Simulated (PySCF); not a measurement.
# Single-point calculation of C₇H₉N

The run: single-point calculation of C₇H₉N (3,5-Dimethylpyridine), SMILES Cc1cncc(C)c1. Method and program: BLYP/def2-SVP, RKS (PySCF 2.14.0).

The geometry comes from this level: PBE0-D4/def2-TZVP.

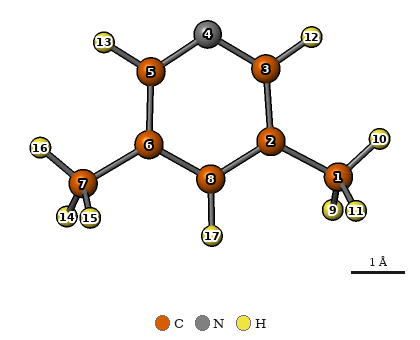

The structure as given in the input (ball-and-stick view, seen at a tilt; atoms are numbered from 1 in the order of the input).

## Input (run.py)
```python
# 3,5-Dimethylpyridine
from pyscf import gto, dft

mol = gto.Mole()
mol.atom = '''
C      2.569593    -4.212237     0.119431
C      1.685692    -1.531736    -0.042916
C      3.376638     0.444350    -0.431330
N      2.708091     2.853562    -0.591390
C      0.273972     3.402376    -0.365870
C     -1.610576     1.610897     0.026532
C     -4.325848     2.361610     0.264033
C     -0.848374    -0.893954     0.185344
H      1.698410    -5.377877    -1.346959
H      4.615259    -4.335070    -0.105976
H      2.080437    -5.052674     1.942261
H      5.384056     0.042330    -0.622362
H     -0.226918     5.391861    -0.503650
H     -5.479242     1.472588    -1.201507
H     -5.104358     1.787643     2.089565
H     -4.549724     4.404063     0.093919
H     -2.247054    -2.367751     0.490856
'''
mol.verbose = 3
mol.spin = 0
mol.charge = 0
mol.unit = 'bohr'
mol.basis = 'def2-svp'
mol.max_memory = 1860
mol.build()

ks = dft.RKS(mol)
ks.xc = 'blyp'
ks.grids.level = 5
ks.conv_tol = 1e-10
ks.kernel()
if not ks.converged:
    ks = ks.newton().run(ks.mo_coeff, ks.mo_occ)

e_final = ks.e_tot
print('E(%s) = %.9f' % ('BLYP', e_final))
```

Run as:
```bash
OMP_NUM_THREADS=1 python run.py
```

## The program's output
```
converged SCF energy = -326.51876428642
E(BLYP) = -326.518764286
```

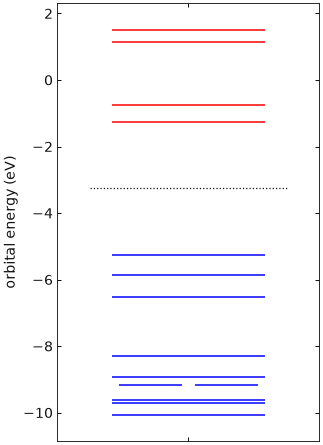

Orbital energies near the frontier; the dotted line parts filled from empty levels, and levels within 0.02 eV of each other stand side by side. Highest filled −5.26 eV, lowest empty −1.26 eV, 4.00 eV apart.

## Key numbers

- outcome: converged
- total energy: −326.518764 hartree
- basis functions: 157
- HOMO: −5.26 eV
- LUMO: −1.26 eV
- dipole moment: 2.50 D
- hardware: 1 thread of Intel Xeon @ 2.70GHz, 189 GiB of memory available, shared host
- wall time: 71 s
- peak memory: 1.2 GiB
